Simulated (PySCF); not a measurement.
## Electronic structure of C4H15BN2Si (SMILES CC(C)(C)[SiH2]B(N)N) in real space

```yaml
atoms:
  - { symbol: C, position_ang: [-1.1288, 1.3503, -0.5692] }
  - { symbol: C, position_ang: [-1.0186, -0.1678, -0.4330] }
  - { symbol: C, position_ang: [-1.4710, -0.5703, 0.9701] }
  - { symbol: C, position_ang: [-1.9419, -0.8231, -1.4567] }
  - { symbol: Si, position_ang: [0.8159, -0.7107, -0.7033] }
  - { symbol: B, position_ang: [2.0330, 0.1363, 0.5840] }
  - { symbol: N, position_ang: [2.4189, 1.4806, 0.4448] }
  - { symbol: N, position_ang: [2.5377, -0.5778, 1.6840] }
  - { symbol: H, position_ang: [-0.8056, 1.6719, -1.5577] }
  - { symbol: H, position_ang: [-0.5107, 1.8500, 0.1747] }
  - { symbol: H, position_ang: [-2.1596, 1.6785, -0.4283] }
  - { symbol: H, position_ang: [-1.4086, -1.6494, 1.0974] }
  - { symbol: H, position_ang: [-0.8464, -0.0998, 1.7281] }
  - { symbol: H, position_ang: [-2.5047, -0.2687, 1.1462] }
  - { symbol: H, position_ang: [-1.6489, -0.5500, -2.4678] }
  - { symbol: H, position_ang: [-1.8993, -1.9065, -1.3734] }
  - { symbol: H, position_ang: [-2.9758, -0.5098, -1.3039] }
  - { symbol: H, position_ang: [1.0832, -0.4082, -2.1301] }
  - { symbol: H, position_ang: [0.7809, -2.1927, -0.6647] }
  - { symbol: H, position_ang: [3.0421, 1.9508, 1.0804] }
  - { symbol: H, position_ang: [2.1231, 2.0661, -0.3148] }
  - { symbol: H, position_ang: [2.3191, -1.5399, 1.8663] }
  - { symbol: H, position_ang: [3.1611, -0.1827, 2.3688] }
```

Geometry: GFN2-xTB.

All numbers below come from PBE0/pcSseg-1, SCF density, gas phase, non-relativistic in PySCF 2.14.0.

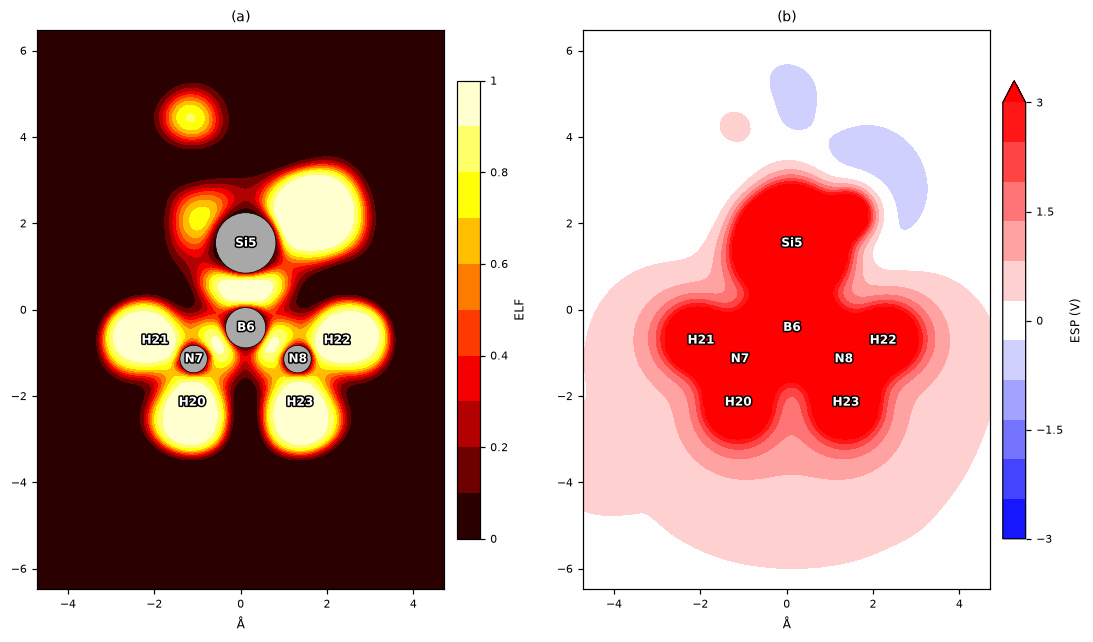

Figure 1. (a) ELF; (b) molecular electrostatic potential on the plane of atoms B6, N8 and H23. Grey discs cover the atomic cores in the ELF map.

> Read the bonding off the picture.

- Atoms in the plane: Si, B, N and H.
- B–N (1.41 Å): the ELF peaks at about 0.95 between the atoms; a short, strongly polar bond.
- Si–B (1.96 Å): the ELF peaks at about 1 between the atoms, as expected for a covalent bond.
- N–H (1.00 Å): the ELF climbs to about 1 towards the hydrogen, as it does in any bond to H: an ordinary covalent bond to hydrogen.
- In this plane, outside the dense part of the molecule, the potential is most negative (−0.4 V) near H19, which lies off the plane.

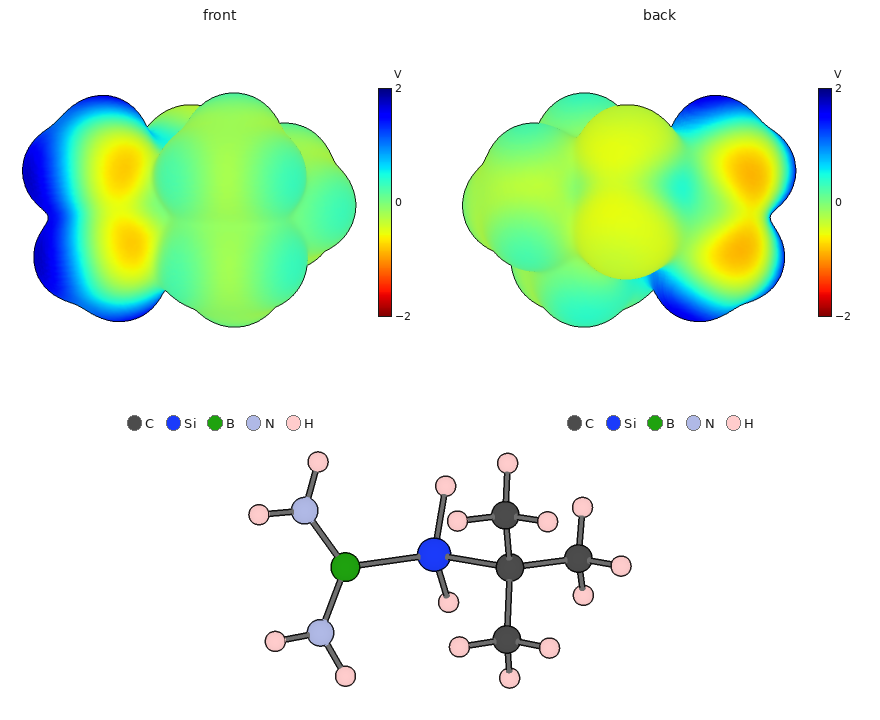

Figure 2. The electrostatic potential painted on the density surface at 0.002 e/bohr³, seen from the front and from behind; the colour scale runs from red (negative) to blue (positive). The bare structure is drawn below in the same view.

> Which sites attract a positive test charge, and which a negative one?

A positive charge is drawn to the negative regions and a negative charge to the positive ones. The most negative region (about −0.8 V) lies over N7 and N8, the most positive (about +1.7 V) over H20 and H23.

> What dipole moment does the calculation give?

Its dipole moment is 2.53 D.

Cost: the PBE0/pcSseg-1 NMR shielding run behind this (23 atoms in its input) took 59 s on one thread of Arm Neoverse V1, with a peak memory of 1 GiB. The host was shared, so the time is rough.
